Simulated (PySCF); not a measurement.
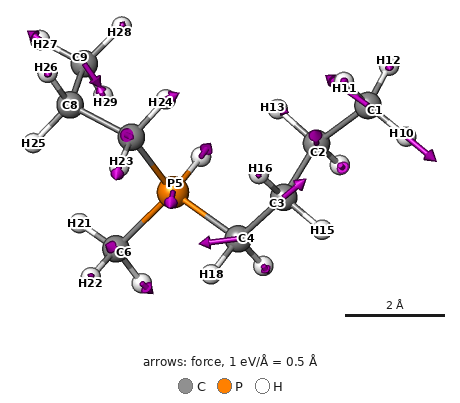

Starting geometry of C8H20P (charge +1) with the computed forces as purple arrows. The picture is a ball-and-stick view, seen at a tilt.

The start comes from GFN2-xTB. Its atoms were then displaced at random by about 0.01 Å.

Level of theory: PySCF 2.14.0, density-fitted response routines, PBE0-D3(BJ)/def2-SVP geometry optimisation, gas phase. 

Question: What follows when this structure is relaxed?

Answer: It isn't relaxed: the largest force vector, on a C atom, is 2.64 eV/Å. The final displacements have little in common with the starting forces (cosine between the two patterns 0.25). The energy falls by 5.32 kcal/mol in 3 geometry steps. The atom that moves furthest after the best rigid fit is an H atom (0.15 Å). By element the largest moves are H 0.15 Å, C 0.06 Å, P 0.05 Å. Some distances before and after: C–C 1.482 → 1.530 Å, C–H 1.054 → 1.100 Å, H–P 1.368 → 1.409 Å, C–P 1.841 → 1.810 Å. Among the angles between lasting bonds that change: H–C–H 110.5° → 107.6°, C–C–H 109.9° → 112.7°, C–C–H 109.2° → 106.6°.

The PBE0-D3(BJ)/def2-SVP geometry optimisation behind this (29 atoms in its input) took 2.2 min of wall time on one thread of AMD EPYC 7R43, with a peak memory of 0.95 GiB. The host was shared with other jobs, which can slow a run.
